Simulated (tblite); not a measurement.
**C3H9NOSi3: geometry relaxation**

C3H9NOSi3, SMILES CC(=O)[Si]([SiH3])([SiH3])C#N, computed with GFN2-xTB geometry optimisation, gas phase (tblite 0.8.0).

It belongs to a series of runs on one base structure; here: H on Si replaced by CN.

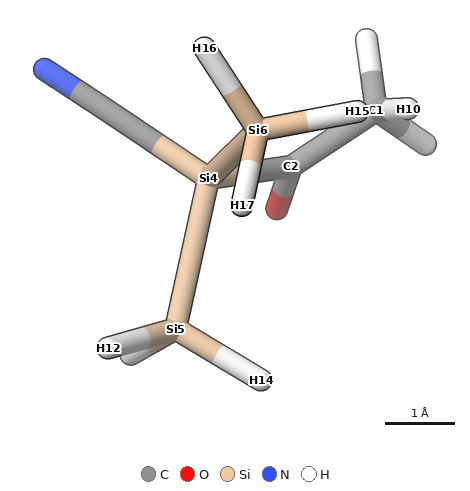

Figure 1. The structure as given in the input (stick view, seen at a tilt; atoms are numbered from 1 in the order of the input). Bond lengths as drawn: C–C 1.48 Å, C–H 1.12 Å, C–N 1.14 Å, C–O 1.23 Å, C–Si 1.81 to 1.83 Å, H–Si 1.46 to 1.48 Å and Si–Si 2.21 to 2.25 Å.

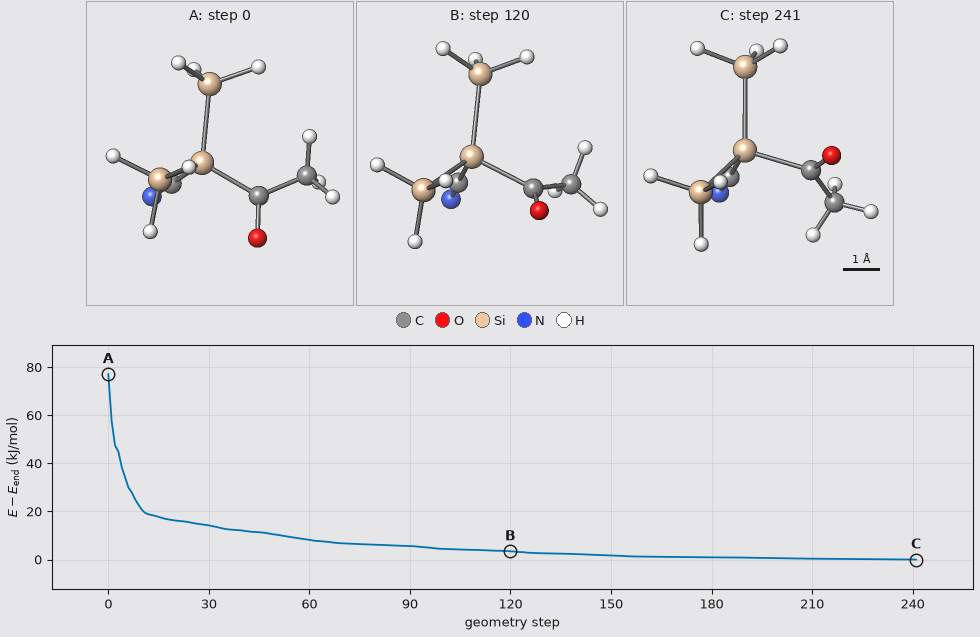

Figure 2. Frames of the relaxation (ball-and-stick view, seen at a tilt) above the curves, on which the letters mark them (steps are counted from 0).

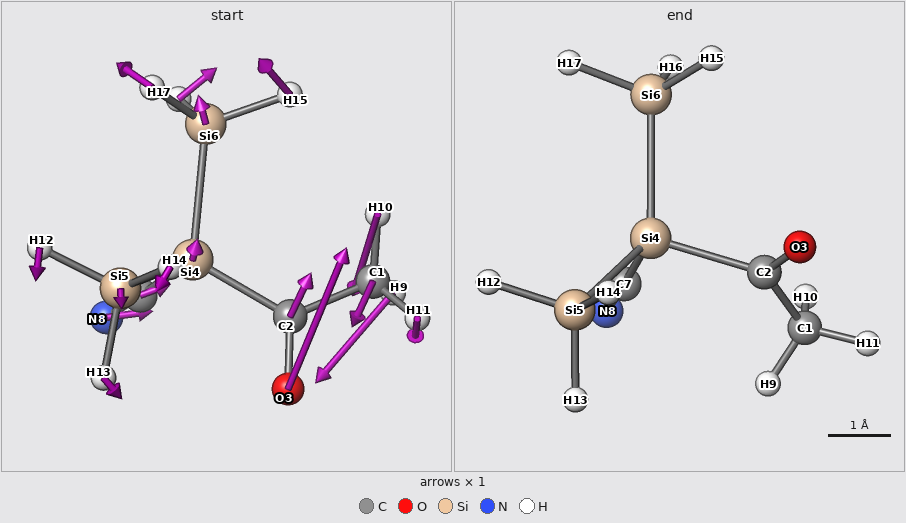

Figure 3. Before (left) and after (right) the relaxation, at one scale (ball-and-stick view, seen at a tilt). The pink arrows give the displacements, at true length. After 241 geometry steps the energy has fallen by 77.1 kJ/mol. Largest force component: 2 eV/Å at the start, 0.009 eV/Å at the end. The largest move after the best rigid fit is that of O3, 2.68 Å. By element the largest moves are O 2.68 Å, H 2.12 Å, C 0.90 Å, N 0.77 Å, Si 0.51 Å. Among the contacts that change: Si4–Si6 2.209 → 2.334 Å, C2–Si4 1.828 → 1.933 Å, Si4–Si5 2.247 → 2.335 Å, Si4–C7 1.812 → 1.875 Å. Among the angles that change: Si5–Si4–Si6 107.6° → 124.0°, C2–Si4–Si6 114.8° → 106.9°, Si4–Si5–H13 105.3° → 113.0°. (Atoms are counted from 1 in the order of the input.)

The input and output of the run follow.

The input
```
{"job": {"kind": "relax", "xc": "GFN2-xTB", "basis": "xTB"}, "charge": 0, "multiplicity": 1}
C      2.451200    -0.172600     0.149700
C      1.218600    -0.709800    -0.469500
O      1.319000    -1.786200    -1.049600
Si    -0.424200     0.089900    -0.411700
Si    -1.920100    -1.497000     0.127800
Si    -0.611800     1.716500     1.070700
C     -0.732300     0.782400    -2.057300
N     -0.941900     1.220600    -3.089800
H      3.067200     0.427800    -0.563500
H      2.244300     0.393400     1.098800
H      3.085500    -1.068600     0.381600
H     -3.290900    -0.992300     0.182100
H     -1.886100    -2.459200    -0.990700
H     -1.521300    -2.120800     1.386400
H      0.510900     1.783100     2.014000
H     -0.760300     2.971200     0.324300
H     -1.814900     1.433600     1.886700
```

The first line tells a small driver script what to run in tblite; the rest is the geometry in Å.

Launch command:
```bash
OMP_NUM_THREADS=1 python <driver script> task.json out
```

Log
```
step      E/eV     max force
  0    -627.53042    2.887
  1    -627.73376    2.100
  2    -627.83748    1.828
  3    -627.86398    2.491
  4    -627.93042    0.929
  5    -627.97497    0.712
  6    -628.01909    0.719
  7    -628.04019    0.513
  8    -628.06990    0.399
  9    -628.09355    0.370
 10    -628.11481    0.441
 11    -628.12859    0.308
 12    -628.13459    0.185
 13    -628.13782    0.164
 14    -628.14135    0.224
 15    -628.14560    0.208
 16    -628.15034    0.219
 17    -628.15421    0.205
 18    -628.15697    0.158
 19    -628.15934    0.158
 20    -628.16141    0.129
 21    -628.16293    0.094
 22    -628.16430    0.091
 23    -628.16606    0.142
 24    -628.16850    0.196
 25    -628.17143    0.203
 26    -628.17410    0.143
 27    -628.17608    0.094
 28    -628.17777    0.127
 29    -628.17979    0.180
 30    -628.18231    0.196
 31    -628.18524    0.164
 32    -628.18844    0.187
 33    -628.19184    0.181
 34    -628.19516    0.176
 35    -628.19788    0.145
 36    -628.19988    0.136
 37    -628.20128    0.086
 38    -628.20224    0.079
 39    -628.20319    0.083
 40    -628.20463    0.124
 41    -628.20667    0.156
 42    -628.20873    0.128
 43    -628.21013    0.072
 44    -628.21098    0.062
 45    -628.21183    0.086
 46    -628.21318    0.165
 47    -628.21518    0.124
 48    -628.21777    0.119
 49    -628.22019    0.137
 50    -628.22200    0.138
 51    -628.22451    0.158
 52    -628.22715    0.134
 53    -628.22975    0.173
 54    -628.23167    0.184
 55    -628.23401    0.123
 56    -628.23642    0.133
 57    -628.23837    0.123
 58    -628.24066    0.189
 59    -628.24248    0.171
 60    -628.24486    0.211
 61    -628.24749    0.156
 62    -628.24960    0.150
 63    -628.24996    0.277
 64    -628.25153    0.255
 65    -628.25259    0.093
 66    -628.25390    0.088
 67    -628.25629    0.242
 68    -628.25771    0.152
 69    -628.25909    0.072
 70    -628.25979    0.066
 71    -628.26064    0.061
 72    -628.26149    0.068
 73    -628.26221    0.109
 74    -628.26278    0.075
 75    -628.26323    0.065
 76    -628.26370    0.067
 77    -628.26410    0.059
 78    -628.26470    0.062
 79    -628.26529    0.055
 80    -628.26583    0.067
 81    -628.26626    0.064
 82    -628.26668    0.059
 83    -628.26712    0.049
 84    -628.26761    0.065
 85    -628.26816    0.070
 86    -628.26871    0.083
 87    -628.26933    0.065
 88    -628.27002    0.058
 89    -628.27058    0.055
 90    -628.27125    0.056
 91    -628.27223    0.075
 92    -628.27347    0.123
 93    -628.27472    0.160
 94    -628.27599    0.194
 95    -628.27719    0.199
 96    -628.27873    0.163
 97    -628.28037    0.130
 98    -628.28221    0.139
 99    -628.28341    0.078
100    -628.28339    0.303
101    -628.28435    0.110
102    -628.28476    0.060
103    -628.28512    0.088
104    -628.28575    0.109
105    -628.28631    0.113
106    -628.28696    0.043
107    -628.28728    0.040
108    -628.28749    0.039
109    -628.28779    0.041
110    -628.28824    0.055
111    -628.28891    0.054
112    -628.28970    0.065
113    -628.29039    0.067
114    -628.29093    0.059
115    -628.29139    0.046
116    -628.29182    0.083
117    -628.29161    0.134
118    -628.29259    0.075
119    -628.29299    0.071
120    -628.29418    0.072
121    -628.29485    0.047
122    -628.29645    0.133
123    -628.29752    0.152
124    -628.29777    0.246
125    -628.29997    0.152
126    -628.30065    0.116
127    -628.30139    0.044
128    -628.30209    0.059
129    -628.30240    0.052
130    -628.30278    0.054
131    -628.30300    0.077
132    -628.30331    0.088
133    -628.30362    0.106
134    -628.30392    0.080
135    -628.30419    0.067
136    -628.30447    0.045
137    -628.30479    0.037
138    -628.30522    0.048
139    -628.30578    0.065
140    -628.30635    0.113
141    -628.30718    0.067
142    -628.30789    0.053
143    -628.30824    0.048
144    -628.30849    0.048
145    -628.30886    0.067
146    -628.30939    0.056
147    -628.30996    0.154
148    -628.31069    0.055
149    -628.31123    0.070
150    -628.31168    0.074
151    -628.31214    0.061
152    -628.31279    0.082
153    -628.31342    0.086
154    -628.31430    0.150
155    -628.31554    0.071
156    -628.31603    0.136
157    -628.31657    0.036
158    -628.31670    0.108
159    -628.31688    0.066
160    -628.31707    0.052
161    -628.31732    0.040
162    -628.31760    0.035
163    -628.31791    0.030
164    -628.31817    0.027
165    -628.31835    0.028
166    -628.31829    0.080
167    -628.31861    0.027
168    -628.31870    0.025
169    -628.31890    0.022
170    -628.31901    0.029
171    -628.31926    0.047
172    -628.31942    0.045
173    -628.31960    0.020
174    -628.31966    0.023
175    -628.31972    0.029
176    -628.31978    0.035
177    -628.31986    0.038
178    -628.31991    0.036
179    -628.31998    0.030
180    -628.32003    0.031
181    -628.32012    0.026
182    -628.32023    0.032
183    -628.32036    0.034
184    -628.32048    0.034
185    -628.32060    0.032
186    -628.32071    0.026
187    -628.32086    0.024
188    -628.32094    0.035
189    -628.32104    0.025
190    -628.32123    0.026
191    -628.32139    0.032
192    -628.32167    0.037
193    -628.32200    0.036
194    -628.32238    0.030
195    -628.32268    0.032
196    -628.32290    0.044
197    -628.32308    0.027
198    -628.32316    0.116
199    -628.32343    0.040
200    -628.32360    0.025
201    -628.32385    0.046
202    -628.32402    0.057
203    -628.32431    0.091
204    -628.32468    0.056
205    -628.32500    0.078
206    -628.32523    0.070
207    -628.32500    0.212
208    -628.32567    0.052
209    -628.32580    0.045
210    -628.32598    0.055
211    -628.32607    0.035
212    -628.32616    0.020
213    -628.32625    0.030
214    -628.32636    0.020
215    -628.32650    0.031
216    -628.32669    0.025
217    -628.32682    0.022
218    -628.32696    0.050
219    -628.32709    0.021
220    -628.32723    0.033
221    -628.32740    0.049
222    -628.32750    0.031
223    -628.32760    0.031
224    -628.32776    0.047
225    -628.32793    0.036
226    -628.32804    0.101
227    -628.32828    0.039
228    -628.32843    0.047
229    -628.32861    0.039
230    -628.32870    0.042
231    -628.32878    0.025
232    -628.32885    0.015
233    -628.32891    0.023
234    -628.32906    0.032
235    -628.32923    0.032
236    -628.32940    0.022
237    -628.32951    0.023
238    -628.32957    0.019
239    -628.32962    0.017
240    -628.32965    0.014
241    -628.32967    0.009
```

Trajectory as extended XYZ (Å, eV, eV/Å), 6 of the 242 frames kept, from step=0 to step=241
```
17
Properties=species:S:1:pos:R:3:forces:R:3 step=0 energy=-627.53042
C     2.4512   -0.1726    0.1497    1.2860   0.1120   1.1000
C     1.2186   -0.7098   -0.4695    2.0260  -1.7350  -1.1050
O     1.3190   -1.7862   -1.0496   -0.5120   0.3900   0.1530
Si   -0.4242    0.0899   -0.4117   -0.9140  -0.0100   0.2840
Si   -1.9201   -1.4970    0.1278   -0.6910  -1.2500  -0.5820
Si   -0.6118    1.7165    1.0707   -0.1990   1.5430   1.1580
C    -0.7323    0.7824   -2.0573    0.1050   0.0120  -0.4490
N    -0.9419    1.2206   -3.0898   -0.2030   0.4000  -0.8350
H     3.0672    0.4278   -0.5635   -0.7690  -0.2150   0.5670
H     2.2443    0.3934    1.0988    0.3040  -0.3540  -1.0460
H     3.0855   -1.0686    0.3816   -0.3480   0.7780  -0.0020
H    -3.2909   -0.9923    0.1821    0.0110   0.0420   0.1520
H    -1.8861   -2.4592   -0.9907   -0.1140  -0.0720   0.3240
H    -1.5213   -2.1208    1.3864   -0.0980  -0.0520   0.0700
H     0.5109    1.7831    2.0140   -0.0770   0.1630   0.0030
H    -0.7603    2.9712    0.3243   -0.0170   0.0500   0.3480
H    -1.8149    1.4336    1.8867    0.2100   0.1990  -0.1390
17
Properties=species:S:1:pos:R:3:forces:R:3 step=48 energy=-628.21777
C     2.4588   -0.1523    0.0786    0.0120  -0.0250   0.0310
C     1.2063   -0.8320   -0.3930   -0.0260   0.0150  -0.0260
O     1.2125   -1.9136   -0.9331   -0.0320  -0.0280   0.0540
Si   -0.5276    0.0346   -0.1604   -0.0040  -0.0430   0.0410
Si   -2.0246   -1.7532   -0.0240   -0.0350  -0.0480  -0.0190
Si   -0.5385    1.9594    1.1698    0.0370  -0.0710  -0.0860
C    -0.6275    0.7010   -1.9053    0.0270   0.0280   0.0080
N    -0.6593    1.1256   -2.9705   -0.0280   0.0260  -0.0740
H     2.6958    0.6561   -0.6148   -0.0660  -0.0110   0.0980
H     2.2893    0.2619    1.0694    0.0530   0.1050  -0.0200
H     3.2971   -0.8457    0.1096    0.0020  -0.0200  -0.0630
H    -3.4068   -1.2508    0.0397    0.1000  -0.0030   0.0080
H    -1.9330   -2.6756   -1.1545   -0.0090   0.0250   0.0600
H    -1.7608   -2.4838    1.2256   -0.0190   0.0330  -0.0670
H     0.6249    2.0513    2.0570    0.0210   0.0050   0.0220
H    -0.5868    3.1842    0.3767    0.0200   0.0360  -0.0060
H    -1.7268    1.9450    2.0193   -0.0530  -0.0240   0.0400
17
Properties=species:S:1:pos:R:3:forces:R:3 step=96 energy=-628.27873
C     2.4219   -0.0754   -0.1265   -0.0310  -0.0390   0.0590
C     1.1518   -0.8764   -0.1020   -0.0400  -0.1420  -0.0280
O     1.1389   -2.0885   -0.0565    0.0020   0.1620   0.0160
Si   -0.5680    0.0326   -0.1337    0.0080  -0.0090  -0.0060
Si   -2.0607   -1.7646   -0.1009    0.0200  -0.0180   0.0310
Si   -0.5448    1.9372    1.2201    0.0150   0.0140   0.0110
C    -0.4616    0.7178   -1.8761    0.0300  -0.0440   0.0570
N    -0.3848    1.1190   -2.9485   -0.0110   0.0390  -0.0440
H     2.3241    0.7526   -0.8216    0.0020   0.0500  -0.0430
H     2.5779    0.3332    0.8733    0.0080  -0.0020  -0.0570
H     3.2745   -0.6964   -0.3938   -0.0030  -0.0030   0.0270
H    -3.4519   -1.2928   -0.0320    0.0640   0.0320  -0.0050
H    -1.9334   -2.6159   -1.2808   -0.0060  -0.0070  -0.0030
H    -1.8074   -2.5505    1.1089   -0.0170   0.0090  -0.0200
H     0.5590    1.9167    2.1905   -0.0150  -0.0010  -0.0320
H    -0.4531    3.1987    0.4806    0.0070  -0.0570   0.0190
H    -1.7896    1.9647    1.9890   -0.0340   0.0160   0.0170
17
Properties=species:S:1:pos:R:3:forces:R:3 step=145 energy=-628.30886
C     2.4402   -0.0868   -0.3755    0.0080   0.0080  -0.0100
C     1.2267   -0.8420    0.0850    0.0070  -0.0570   0.0130
O     1.2949   -1.9334    0.6085   -0.0190   0.0570  -0.0240
Si   -0.5191   -0.0226   -0.0959    0.0070   0.0320   0.0310
Si   -2.0885   -1.7443   -0.1398    0.0150  -0.0050   0.0030
Si   -0.6227    1.8305    1.3339    0.0050  -0.0090   0.0300
C    -0.3400    0.7690   -1.7844   -0.0220   0.0210  -0.0600
N    -0.2444    1.2705   -2.8131    0.0020  -0.0240   0.0140
H     2.2862    0.2900   -1.3853   -0.0110  -0.0440   0.0310
H     2.5714    0.7738    0.2801    0.0210  -0.0070  -0.0070
H     3.3284   -0.7153   -0.3353   -0.0100   0.0360   0.0030
H    -3.4230   -1.1343   -0.1604   -0.0060  -0.0050  -0.0010
H    -1.9676   -2.6182   -1.3066    0.0040   0.0070  -0.0040
H    -1.9836   -2.5529    1.0741    0.0020   0.0150  -0.0080
H     0.3602    1.7284    2.4191   -0.0200  -0.0130  -0.0020
H    -0.3681    3.1000    0.6508   -0.0120  -0.0170  -0.0030
H    -1.9581    1.8997    1.9351    0.0290   0.0050  -0.0070
17
Properties=species:S:1:pos:R:3:forces:R:3 step=193 energy=-628.32200
C     2.4245   -0.1666   -0.5417   -0.0300  -0.0110  -0.0080
C     1.2469   -0.7263    0.2033    0.0190  -0.0060   0.0090
O     1.3458   -1.6207    1.0158    0.0010   0.0170  -0.0130
Si   -0.5070    0.0423   -0.0707    0.0050  -0.0260  -0.0100
Si   -2.0481   -1.7050   -0.1911    0.0270  -0.0040  -0.0230
Si   -0.6709    1.7900    1.4726   -0.0230   0.0150   0.0220
C    -0.3111    0.8333   -1.7605   -0.0090   0.0110   0.0210
N    -0.2083    1.3225   -2.7941   -0.0030  -0.0130   0.0050
H     2.2621   -0.3124   -1.6088    0.0080   0.0140   0.0150
H     2.4810    0.9060   -0.3621    0.0090  -0.0180  -0.0130
H     3.3526   -0.6473   -0.2389   -0.0100  -0.0010   0.0050
H    -3.3890   -1.1194   -0.2913   -0.0060  -0.0150   0.0030
H    -1.8371   -2.5721   -1.3531   -0.0100   0.0130   0.0120
H    -1.9953   -2.5253    1.0186    0.0040   0.0260  -0.0140
H     0.1739    1.5153    2.6372   -0.0070   0.0100   0.0010
H    -0.2684    3.0865    0.9237    0.0050  -0.0080  -0.0030
H    -2.0584    1.9114    1.9312    0.0210  -0.0040  -0.0090
17
Properties=species:S:1:pos:R:3:forces:R:3 step=241 energy=-628.32967
C     2.3458   -0.4343   -0.7535    0.0090   0.0030   0.0000
C     1.2988   -0.5461    0.3150   -0.0030   0.0030  -0.0080
O     1.5025   -1.0873    1.3807   -0.0010  -0.0020   0.0090
Si   -0.4704    0.1742    0.0223    0.0030  -0.0010   0.0010
Si   -1.8797   -1.6678   -0.2515   -0.0030   0.0060   0.0010
Si   -0.7981    1.8399    1.6242    0.0010  -0.0070  -0.0030
C    -0.2929    1.0013   -1.6512    0.0000   0.0000  -0.0010
N    -0.2076    1.5181   -2.6729    0.0010  -0.0030   0.0020
H     1.9665   -0.8722   -1.6750    0.0020   0.0010   0.0040
H     2.5355    0.6199   -0.9495   -0.0020  -0.0050  -0.0020
H     3.2682   -0.9280   -0.4544    0.0010   0.0030  -0.0050
H    -3.2664   -1.2074   -0.3607    0.0000   0.0000   0.0000
H    -1.5689   -2.4542   -1.4482   -0.0020   0.0020   0.0030
H    -1.7780   -2.5455    0.9140   -0.0010  -0.0030  -0.0030
H    -0.2240    1.4294    2.9041    0.0010   0.0000   0.0030
H    -0.2014    3.1211    1.2392    0.0020   0.0010  -0.0020
H    -2.2370    2.0507    1.8075   -0.0060   0.0010   0.0010
```

Results in brief

```csv
quantity,value
outcome,converged
total energy,−628.3297 eV
hardware,"1 CPU thread, shared host"
wall time,4.2 s
peak memory,0.18 GiB
```

Hardware used: one thread of Arm Neoverse N1. The machine was shared with other jobs.
